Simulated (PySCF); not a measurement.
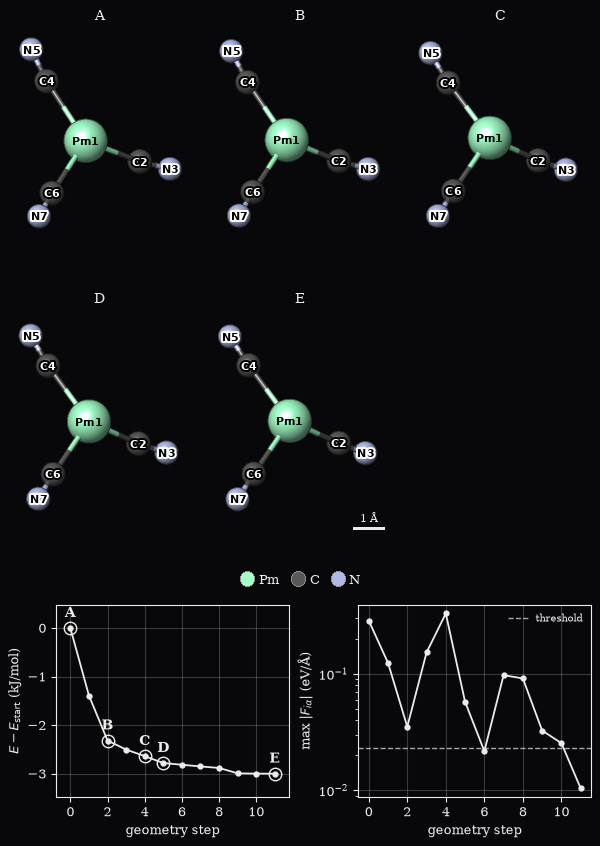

Frames of a relaxation of PmC3N3, marked on the history of the run. A ball-and-stick model, seen at a tilt.

The start is a saddle point found before, displaced along its imaginary mode.

Method: PySCF, RKS PBE, Pm lcecp-1-SVP with ECP50, C def2-SVP, N def2-SVP; non-relativistic Hamiltonian with scalar-relativistic core potentials; density fitting.

The input:
```
mol = gto.M(atom='''
Pm     0.00000    -0.00000     0.12354
C      2.41130    -0.00003    -0.25000
N      3.59240    -0.00005    -0.21191
C     -1.20562     2.08826    -0.25000
N     -1.79616     3.11113    -0.21191
C     -1.20568    -2.08823    -0.25000
N     -1.79624    -3.11108    -0.21191''',
    basis={'Pm': 'lcecp-1-SVP', 'C': 'def2-SVP', 'N': 'def2-SVP'},
    ecp={'Pm': 'lcecp-1-SVP'},
    charge=0, spin=0)
mf = dft.RKS(mol, xc='PBE')
mf.grids.atom_grid = (50, 194)  # f atoms: at least (60, 302), unpruned
mf = mf.density_fit()  # Pm AutoAux, C def2-universal-JKFIT, N def2-universal-JKFIT
mf.conv_tol = 1e-08; mf.max_cycle = 55
mf.kernel(dm0)
# quasi-Newton relaxation in Cartesian coordinates to a largest gradient under 0.00045 Eh/bohr, steps kept in the point group
```

Launched with:
```bash
OMP_NUM_THREADS=2 python run.py
```

Describe the path.

Over 11 geometry steps the energy falls by 3.00 kJ/mol. Largest force component: 0.29 eV/Å at the start, 0.01 eV/Å at the end. The forces were under the threshold at step 6 (counted from 0), but the run went on from there. Pm1 moves most after the best rigid fit: 0.25 Å. Largest moves by element: Pm 0.25 Å, N 0.17 Å, C 0.10 Å. Near-neighbour distances that change, for instance: Pm1–C2 2.440 → 2.402 Å. Bond angles that change, for instance: Pm1–C4–N5 169.3° → 175.0°, C2–Pm1–C4 117.7° → 114.8°. From step 0 to 2: Pm1 moves most (0.07 Å), energy −2.32 kJ/mol. From step 2 to 4: Pm1 moves most (0.18 Å), energy −0.32 kJ/mol. From step 4 to 5: Pm1 moves most (0.05 Å), energy −0.14 kJ/mol. From step 5 to 11: N atoms move most (0.05 Å), energy −0.22 kJ/mol.

```json
{"step": "0", "E − E(0), kJ/mol": "0.00", "largest force component, eV/Å": "0.2875"}
{"step": "1", "E − E(0), kJ/mol": "-1.39", "largest force component, eV/Å": "0.1246"}
{"step": "2", "E − E(0), kJ/mol": "-2.32", "largest force component, eV/Å": "0.0353"}
{"step": "3", "E − E(0), kJ/mol": "-2.50", "largest force component, eV/Å": "0.1531"}
{"step": "4", "E − E(0), kJ/mol": "-2.64", "largest force component, eV/Å": "0.3312"}
{"step": "5", "E − E(0), kJ/mol": "-2.78", "largest force component, eV/Å": "0.0577"}
{"step": "6", "E − E(0), kJ/mol": "-2.81", "largest force component, eV/Å": "0.0217"}
{"step": "7", "E − E(0), kJ/mol": "-2.85", "largest force component, eV/Å": "0.0977"}
{"step": "8", "E − E(0), kJ/mol": "-2.88", "largest force component, eV/Å": "0.0916"}
{"step": "9", "E − E(0), kJ/mol": "-2.99", "largest force component, eV/Å": "0.0327"}
{"step": "10", "E − E(0), kJ/mol": "-3.00", "largest force component, eV/Å": "0.0255"}
{"step": "11", "E − E(0), kJ/mol": "-3.00", "largest force component, eV/Å": "0.0104"}
```

Run time: the PySCF run behind this (7 atoms in its input) took 63 s of wall time on 2 threads of Arm Neoverse V1. The host was shared with other jobs, which can slow a run.
